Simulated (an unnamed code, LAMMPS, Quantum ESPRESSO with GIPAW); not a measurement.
# Ge9Li4O20: predicting 7Li, 17O and 73Ge parameters site by site

The model is a germanate glass of 33 atoms, Ge9Li4O20, relaxed by DFT.

```
Ge Li O
1.0
     7.84409   -0.04633   -0.15375
    -0.04633    7.47855   -0.22260
    -0.15375   -0.22260    7.65374
Ge Li O
9 4 20
Direct
  0.54900 0.62421 0.26980
  0.64270 0.88324 0.98036
  0.98764 0.55499 0.59256
  0.03120 0.90617 0.85227
  0.50973 0.93066 0.59212
  0.11315 0.64681 0.17583
  0.15199 0.03175 0.38673
  0.18183 0.33892 0.87455
  0.44985 0.23809 0.15871
  0.76332 0.26499 0.48867
  0.01003 0.30571 0.25209
  0.61809 0.35102 0.75939
  0.85205 0.90196 0.43796
  0.14876 0.10587 0.82947
  0.99930 0.53541 0.35796
  0.59550 0.38829 0.28458
  0.05779 0.42794 0.04779
  0.83774 0.98877 0.94018
  0.55520 0.03127 0.14340
  0.25525 0.19396 0.25746
  0.62586 0.77508 0.44522
  0.60480 0.13683 0.60460
  0.66855 0.68029 0.08741
  0.51039 0.82442 0.79520
  0.32815 0.61903 0.25429
  0.03353 0.85993 0.26111
  0.97740 0.79771 0.64187
  0.29279 0.91766 0.52262
  0.80676 0.45387 0.65992
  0.40726 0.33385 0.95165
  0.97017 0.14819 0.44067
  0.18155 0.45708 0.68210
  0.14845 0.74768 0.96320
```

Atoms are numbered through the whole cell, in this order.

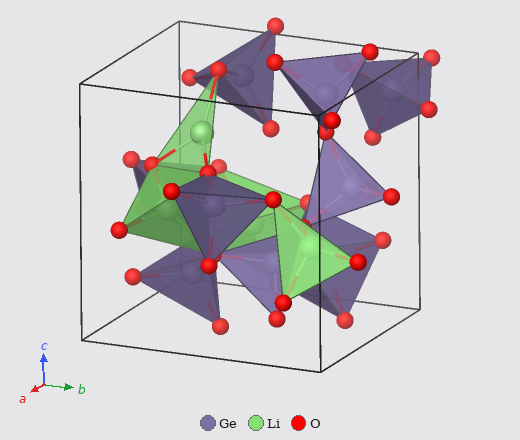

The relaxed model (germanium purple, lithium green, oxygen red). Some periodic images of atoms are drawn too.

```
atom       surroundings    further  mean bond (Å)  bridge angle (°)
 Ge1              Ge[4]  next 4 Ge          1.778               133
 Ge2              Ge[4]  next 4 Ge          1.769               130
 Ge3              Ge[4]  next 3 Ge          1.793               128
 Ge4              Ge[4]  next 4 Ge          1.774               135
 Ge5              Ge[4]  next 3 Ge          1.774               131
 Ge6              Ge[5]  next 5 Ge          1.855               136
 Ge7              Ge[4]  next 3 Ge          1.771               136
 Ge8              Ge[4]  next 4 Ge          1.789               128
 Ge9              Ge[4]  next 4 Ge          1.783               128
Li10              Li[4]          -          1.969                 -
Li11              Li[4]          -          1.956                 -
Li12              Li[3]          -          2.024                 -
Li13              Li[4]          -          2.023                 -
 O14   bridging Ge-O-Ge          -          1.770               151
 O15   bridging Ge-O-Ge  near 1 Li          1.856               139
 O16   bridging Ge-O-Ge  near 1 Li          1.810               115
 O17   bridging Ge-O-Ge  near 1 Li          1.837               123
 O18   bridging Ge-O-Ge          -          1.773               132
 O19   bridging Ge-O-Ge          -          1.773               139
 O20   bridging Ge-O-Ge  near 1 Li          1.790               142
 O21   bridging Ge-O-Ge  near 1 Li          1.815               130
 O22  non-bridging Ge-O  near 2 Li          1.702                 -
 O23   bridging Ge-O-Ge          -          1.779               123
 O24   bridging Ge-O-Ge          -          1.772               126
 O25   bridging Ge-O-Ge          -          1.759               162
 O26   bridging Ge-O-Ge  near 1 Li          1.801               127
 O27   bridging Ge-O-Ge  near 1 Li          1.815               124
 O28   bridging Ge-O-Ge          -          1.757               138
 O29  non-bridging Ge-O  near 2 Li          1.712                 -
 O30   bridging Ge-O-Ge  near 1 Li          1.821               116
 O31  non-bridging Ge-O  near 3 Li          1.731                 -
 O32   bridging Ge-O-Ge          -          1.793               122
 O33   bridging Ge-O-Ge          -          1.806               131
```

Estimate the calculated NMR parameters of the sites listed (PBE; shieldings by GIPAW, field gradients by a separate PAW run).

Shifts follow from reference lines fitted to measured solids with this functional and these files. 7Li: δ = (88.02 − σ), zero at aqueous Li+, fitted to 7 measured sites in Li2CO3, Li2O, Li2S, Li2Si2O5, Li3PO4, LiF and SrLi2SiO4, with a scatter of 0.56 ppm (standard error over the points kept). Those crystals were relaxed in atoms and cell by the unnamed code on the PAW set used for this model (soft_1). The σ that goes into the line is σ_iso plus the shape term of a spherical sample, 7.7 ppm here.

σ_iso holds no macroscopic shape term. C_Q is for 7Li, 17O and 73Ge.

```
atom  σ_iso (ppm)  span (ppm)  δ_iso (ppm)  C_Q (MHz)   η_Q
 Ge1         1368          89            -      -22.2  0.52
 Ge2         1343         140            -      -20.3  0.52
 Ge3         1347         321            -       39.5  0.26
 Ge4         1369         125            -       21.6  0.94
 Ge5         1338         333            -       40.6  0.75
 Ge6         1479         166            -      -31.9  0.53
 Ge7         1345         300            -       46.4  0.47
 Ge8         1357         189            -      -31.2  0.52
 Ge9         1348          25            -       9.69  0.32
Li10        78.65         9.1         1.65     -0.127  0.56
Li11        78.95        14.4         1.35     -0.240  0.98
Li12        80.39        16.3        -0.08     -0.285  0.72
Li13        79.83        11.5         0.47      0.133  0.47
 O14        171.6        76.5            -      -9.67  0.22
 O15        119.2       130.4            -      -8.37  0.36
 O16        136.3        96.9            -      -7.43  0.92
 O17        103.1       124.9            -      -7.86  0.70
 O18        149.2        88.2            -      -7.97  0.66
 O19        161.5        82.6            -      -8.30  0.52
 O20        154.4        97.5            -      -8.55  0.36
 O21        152.1        89.2            -      -8.19  0.60
 O22        165.6       102.8            -      -6.96  0.13
 O23        152.8        74.7            -      -7.52  0.80
 O24        145.7        68.0            -      -7.79  0.62
 O25        158.1       105.6            -      -9.71  0.09
 O26         75.8       194.6            -      -6.95  0.84
 O27        136.0        62.2            -      -7.40  0.80
 O28        146.6        62.6            -      -8.74  0.43
 O29        153.0       131.2            -      -7.31  0.18
 O30        134.9        68.9            -       7.14  0.98
 O31        153.4       118.7            -      -7.30  0.20
 O32        127.5        68.7            -      -8.18  0.78
 O33         72.0       145.3            -      -8.25  0.59
```

Non-bridging oxygens have smaller couplings than bridging ones (mean P_Q 7.2 against 8.6 MHz), as their bonds to the modifiers are more ionic. Higher coordination shields Ge: the mean shift (read from the shieldings) drops by 127 ppm for each further neighbour, judged on single atoms in some classes. The shares of structural units belong to this one small cell, cooled at 50 K/ps, and are not those of a real glass; strain and the lack of motion tend to raise C_Q of tetrahedral and modifier sites. In tests on four oxide crystals this set-up gave field gradients 4 to 9 % above those of a second PAW code at oxygen, and 6 % below at Al in corundum. The k mesh (2×2×2, shifted) is coarse and was not converged for this cell.

Wall times in the study that this comes from, which may hold more runs than are used here (PBE, Li4Ge9O20, 33 atoms, k-mesh 2×2×2), on shared hosts:

| program | run | cutoff | hardware | wall time |
| --- | --- | --- | --- | --- |
| unnamed code | SCF and fields at the nuclei | 420 eV | 8 threads of Arm Neoverse V2 | 9.1 s |

Each time is that of one step. Some steps read the files of earlier runs, which need not all be listed here.

[Logs are printed without paths, hosts, clocks, repeated set-up lines and the standing remarks that a program may print on its own settings, such as how far it seeks lower states.]

[Hosts, paths, dates, database ids (printed as entryN), source tags and the programs' standing remarks are cut or masked in the printed files.]

[Where a shifted k mesh is named, it is that of the shielding runs; field gradients and relaxations by the unnamed code can have run on the unshifted mesh.]

[This study's Quantum ESPRESSO runs used a patched development version (8.0dev).]
